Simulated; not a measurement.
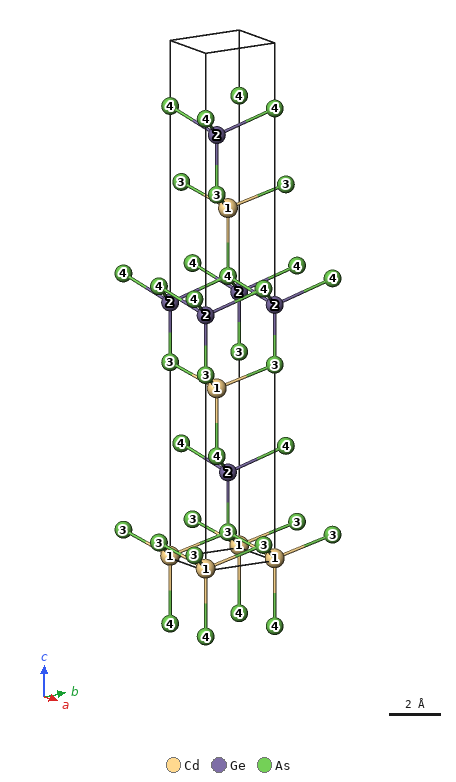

*The structure (ball-and-stick view of the cell 3 times as large as that of the calculation, set on its symmetry axes, seen slightly off an axis; bonded neighbours outside the cell are drawn too; atoms are numbered from 1 in the order of the input). An atom can appear more than once, as a periodic image.*

Single-point calculation, with input and output: CdGeAs2

The run: single-point calculation of CdGeAs2 (R3m, 4 atoms in the cell). Method and program: DFT, r2SCAN, plane waves, PAW, no spin polarisation.

The structure was built on a prototype by a generator; it need not be a known phase. The geometry comes from this level: r2SCAN. It belongs to a series of runs on one base structure; here: scf.occupations = methfessel_paxton 0.2. Figures and captions count atoms from 1; the log counts them from 0 in places.

## Log
```
basis.fft_grid_basis auto: the FFT boxes are laid along the combinations [[1, 0, -1], [0, 1, -1], [0, 0, 1]] of the cell's own vectors, 4.186, 4.186 and 7.265 Å long. The dense box has 32×32×54 points. Along the cell's own vectors, as sized, it would have 54×54×54, 2.85 times as many. Of the 6 symmetry operations that the crystal satisfies within crystal.symmetry.tolerance (time reversal apart; of a slab, those that keep its plane) the dense box along the cell's own vectors carries 6, and the one as laid loses 4 of those. basis.fft_grid_basis: typed keeps the cell's own vectors: state it where this run's energies or levels are differenced outside the engine with another run's, or held beside a run that keeps those vectors.
scf.n_extra_bands = 5 over 32 filled bands (N_el = 64.0): the run solves 37 bands
Engine: dft, aarch64-unknown-linux-gnu
Pseudopotentials: kind: paw
Pseudopotential: Cd, paw, valence charge 20, recommended cutoff 500 eV (meta_gga), Cd.paw
Pseudopotential: Ge, paw, valence charge 14, recommended cutoff 500 eV (meta_gga), Ge.paw
Pseudopotential: As, paw, valence charge 15, recommended cutoff 500 eV (meta_gga), As.paw
Functional definition: r2SCAN
  parameter k0 = 0.174
  parameter k1 = 0.065
  parameter a1 = 4.9479
  exchange = r2scan_x(k0 = k0, k1 = k1, a1 = a1)
  correlation = r2scan_c
Crystal: 4 atoms, lattice volume = 103.975 Å³
Basis set: ecut = 500 eV, 2701 PW (Γ), FFT grids on a1−a3, a2−a3, a3, exchange–correlation on 128×128×216 points (64 copies of the dense FFT grid, shifted against one another)
Bands: 37, of which v1, the nominal top of the filled ones, is band 32 counted from 1 (31 counted from 0)
Symmetry: 6 space group operations
Space group: R3m (ITA 160), of the structure as read, at distance tolerance 4.7e-5 Å
k-points: 32 of 216 (time reversal used)
Non-local potential: Cd, projectors of the file, l = 0: 3, l = 1: 2, l = 2: 2, l = 3: 1
Non-local potential: Ge, projectors of the file, l = 0: 2, l = 1: 2, l = 2: 3, l = 3: 1
Non-local potential: As, projectors of the file, l = 0: 2, l = 1: 2, l = 2: 3, l = 3: 1
PAW form: soft (Blöchl's): semilocal exchange-correlation on the pseudo side does not see the compensation charge
PAW frozen core: Cd, regenerated for the run's functional (the file was generated under x = pbe(κ = 0.804, μ = 0.2195149727645171), c = pbe(β = 0.06672455060314922))
PAW frozen core: Ge, regenerated for the run's functional (the file was generated under x = pbe(κ = 0.804, μ = 0.2195149727645171), c = pbe(β = 0.06672455060314922))
PAW frozen core: As, regenerated for the run's functional (the file was generated under x = pbe(κ = 0.804, μ = 0.2195149727645171), c = pbe(β = 0.06672455060314922))
PAW one-centre angular grid: Cd, 590 points (default); XC on 160 Gauss nodes
PAW one-centre angular grid: Ge, 590 points (default); XC on 160 Gauss nodes
PAW one-centre angular grid: As, 590 points (default); XC on 160 Gauss nodes
Initial density: superposition of atomic densities (neutral atoms: chi_scale 0, normalization atom), corrected by the library's trained network
Initial wavefunctions: pseudopotential atomic-orbital guess
Functional: x = r2scan, c = r2scan; τ floored in thin density (d = 2e-4 eV/Å³)
SCF iter   1: F=—  HF=-22300.329742 eV  |F-HF|=—  |Δ(HF+E_count)|=         —  Δρ=5.91e-3  dr2=6.73e-2  dr2_τ=1.47e-2  ethr=1.77e-3  ⟨swp⟩=5.1  Hψ=4071  notcnv=0
preconditioner: auto → LDOS  [metal: Δε(μ)=0.047 eV  Ē_g=10.171 eV  σ=0.200 eV  W_gap=0.20  n_scr=28 (ndim 8)  ℏωp=18.6 eV  f_vac=0.134  D(μ)=1.27/eV (n_scr^D=2)  β→1.0]
SCF iter   2: F=—  HF=-22300.340139 eV  |F-HF|=—  |Δ(HF+E_count)|=   1.04e-2  S|Δr|=    0.00e0  Δρ=2.79e-3  dr2=8.23e-3  dr2_τ=3.38e-4  ethr=1.05e-4  ⟨swp⟩=2.0  Hψ=2479  notcnv=0  defer=10
SCF iter   3: F=—  HF=-22300.331910 eV  |F-HF|=—  |Δ(HF+E_count)|=   8.23e-3  S|Δr|=    0.00e0  Δρ=9.75e-4  dr2=1.06e-3  dr2_τ=1.58e-5  ethr=1.29e-5  ⟨swp⟩=2.0  Hψ=2072  notcnv=0  defer=10
SCF iter   4: F=—  HF=-22300.331360 eV  |F-HF|=—  |Δ(HF+E_count)|=   5.49e-4  S|Δr|=    0.00e0  Δρ=1.98e-4  dr2=6.86e-5  dr2_τ=1.30e-6  ethr=1.65e-6  ⟨swp⟩=2.0  Hψ=2069  notcnv=0  defer=10
SCF iter   5: F=—  HF=-22300.331329 eV  |F-HF|=—  |Δ(HF+E_count)|=   3.11e-5  S|Δr|=    0.00e0  Δρ=4.81e-5  dr2=2.50e-6  dr2_τ=8.81e-8  ethr=1.07e-7  ⟨swp⟩=2.0  Hψ=2071  notcnv=0  defer=10
SCF iter   6: F=—  HF=-22300.331328 eV  |F-HF|=—  |Δ(HF+E_count)|=   8.21e-7  S|Δr|=    0.00e0  Δρ=1.18e-5  dr2=1.41e-7  dr2_τ=8.56e-9  ethr=3.91e-9  ⟨swp⟩=2.0  Hψ=2077  notcnv=0  defer=10
SCF iter   7: F=-22300.331328 eV  HF=-22300.331328 eV  |F-HF|=1.06e-9  |Δ(HF+E_count)|=   8.16e-8  S|Δr|=    0.00e0  Δρ=3.98e-6  dr2=1.91e-8  dr2_τ=1.30e-9  ethr=1.56e-10  ⟨swp⟩=6.8  Hψ=4455  notcnv=0
SCF 1 converged in 7 iterations: F = -22300.331328 eV  dr2 = 1.91e-8
  greatest PAW one-centre occupation: 1.001 electrons in one spin orbital (limit 2), on the Cd atom at site 0 (counted from 0), in its partial waves of l = 1
SCF converged after 7 iterations
Stability not checked: this state was not tested for a lower state beside it, because cold or Methfessel-Paxton smearing, or corrected tetrahedra, fill the levels in a way that the test cannot read (fill_not_monotonic; see scf.lower_state_search)
Free energy (F): -22300.331328 eV
Harris-Foulkes:  -22300.331328 eV  (|F-HF|=1.06e-9)
Internal energy: -22300.328842 eV  (E = F + TS)
E sigma→0 (E₀):  -22300.330707 eV
Entropy (-TS):   -0.002486 eV (-0.621 meV/atom)
Fermi energy:    8.254893 eV
--- Per-component energies (eV) ---
  E_band       = -1238.811650
  E_kinetic    = 820.406857
  E_local      = -10241.873697  (includes V_loc(G=0)·N_el)
  E_nonlocal   = -887.839340
  E_hartree    = 4982.368353
  E_xc         = -385.168977
  E_vxc        = -482.153828  (∫ρ·V_xc dr)
  E_paw        = -9833.198503  (= ΣΔE_a)
  E_vpaw       = -442.372731  (= ΣTr[D̂ρ^β])
  E_aug_tail   = 0.000009  (compensation charges beyond the density's cutoff)
  E_vtau       = 30.288626  (kinetic-family band-sum trace: ∫τ·v_τ [+ j·A + Jᵃ·Aᵃ] dr)
  E_ewald      = -6750.458193
  E_core_change = -4.565352  (= ΣΔE_core)
  E_smearing   = -0.002486  (= −TS)
  E_closure    = -0.000000  (closes the sum)
  Σ components = -22300.331328   (vs F -22300.331328, Δ=0.00e0)
--- Forces (eV/Å), atoms counted from 1 ---
  atom   1  Cd     0.00000000     0.00000000     0.01191218
  atom   2  Ge     0.00000000    -0.00000000    -0.04002109
  atom   3  As     0.00000000    -0.00000000     0.00870111
  atom   4  As     0.00000000     0.00000000     0.01942503
  max |Σ_I F_I| component: 1.72e-5 eV/Å
--- Stress (GPa, compression-positive) ---
       -0.042970       0.000000       0.000000
        0.000000      -0.042970      -0.000000
        0.000000      -0.000000      -0.051843
  P = ⅓ Tr σ = -0.0459 GPa (-0.459 kbar)
--- Band table (eV; the first three rows and the last of 32) ---
  k-point 0: bands = ["-97.0350", "-57.1859", "-57.1742", "-57.1742", "-28.5898", "-28.5898", "-28.5154", "-28.5154", "-28.4954", "-27.5608", "-27.5212", "-27.5212", "-27.4457", "-27.4457", "-17.7233", "-17.7233", "-17.6988", "-17.6806", "-17.6806", "-5.2522", "-3.3783", "-0.7620", "-0.7620", "-0.4053", "-0.4053", "-0.3712", "0.9190", "6.0327", "6.0327", "6.5191", "7.6238", "8.5948", "8.5948", "10.2765", "10.6731", "10.6731", "12.0665"]
  k-point 1: bands = ["-97.0349", "-57.1859", "-57.1743", "-57.1742", "-28.5898", "-28.5896", "-28.5155", "-28.5154", "-28.4953", "-27.5607", "-27.5213", "-27.5212", "-27.4458", "-27.4456", "-17.7239", "-17.7221", "-17.6979", "-17.6812", "-17.6808", "-5.0141", "-3.3108", "-0.7283", "-0.7189", "-0.4523", "-0.4039", "-0.3006", "0.8841", "4.3461", "5.6740", "6.6274", "7.2417", "8.1171", "8.5257", "10.6540", "11.2955", "11.4224", "12.6519"]
  k-point 2: bands = ["-97.0349", "-57.1858", "-57.1745", "-57.1743", "-28.5898", "-28.5892", "-28.5156", "-28.5154", "-28.4951", "-27.5606", "-27.5214", "-27.5212", "-27.4459", "-27.4453", "-17.7250", "-17.7198", "-17.6963", "-17.6823", "-17.6811", "-4.3821", "-3.2255", "-0.7449", "-0.6425", "-0.4870", "-0.3865", "-0.2914", "0.6302", "3.7510", "4.8603", "5.1326", "5.9817", "7.3724", "8.9014", "11.3328", "12.1859", "12.6679", "13.0419"]
  k-point 31: bands = ["-97.0349", "-57.1859", "-57.1742", "-57.1742", "-28.5898", "-28.5898", "-28.5154", "-28.5154", "-28.4954", "-27.5608", "-27.5212", "-27.5212", "-27.4457", "-27.4457", "-17.7233", "-17.7233", "-17.6988", "-17.6806", "-17.6806", "-5.1329", "-3.6117", "-0.8438", "-0.7632", "-0.7632", "-0.4050", "-0.4050", "2.6212", "4.5704", "6.1155", "6.1155", "7.4708", "8.2597", "8.2597", "11.0524", "11.0524", "11.3314", "12.8179"]
```

This output came from the following input.

## Input file
```yaml
crystal:
  lattice:
    - [2.0931546039, 1.208483374, 6.8506798511]
    - [-2.0931546039, 1.208483374, 6.8506798511]
    - [0.0, -2.416966748, 6.8506798511]
  atoms:
    - { symbol: Cd, position: [1.0044413999, 0.0044413999, 0.0044413999] }
    - { symbol: Ge, position: [0.4938003046, 0.4938003046, 0.4938003046] }
    - { symbol: As, position: [0.3784075677, 0.3784075677, 0.3784075677] }
    - { symbol: As, position: [0.8733507278, 0.8733507278, 0.8733507278] }
kpoints:
  mp_grid: { grid: [6, 6, 6] }
hamiltonian:
  xc: r2scan
scf:
  occupations: { method: methfessel_paxton, width: 0.2 }
  n_extra_bands: 5
output:
  forces: true
  stress: true
  eigenvalues: true
```

Command:
```bash
dft run input.yaml --threads 4 --pin off --max-ram 3686MiB --backend cpu --events-out ev --progress --plain --runs-dir out
```

## Results in brief

- outcome: converged
- space group (tolerance 0.01 Å): R3m (160)
- electrons treated: 64
- free energy: −22300.3313 eV
- Fermi energy: 8.255 eV
- band gap: none (metallic)
- pressure: −0.05 GPa
- largest force (length of the vector): 0.040 eV/Å
- hardware: 4 threads of Arm Neoverse N1, 112 GiB of memory available, shared host
- wall time: 13 s (CPU time 50 s)
- peak memory: 0.63 GiB

## Remarks

Settings chosen away from the usual ones: scf.occupations = methfessel_paxton 0.2.
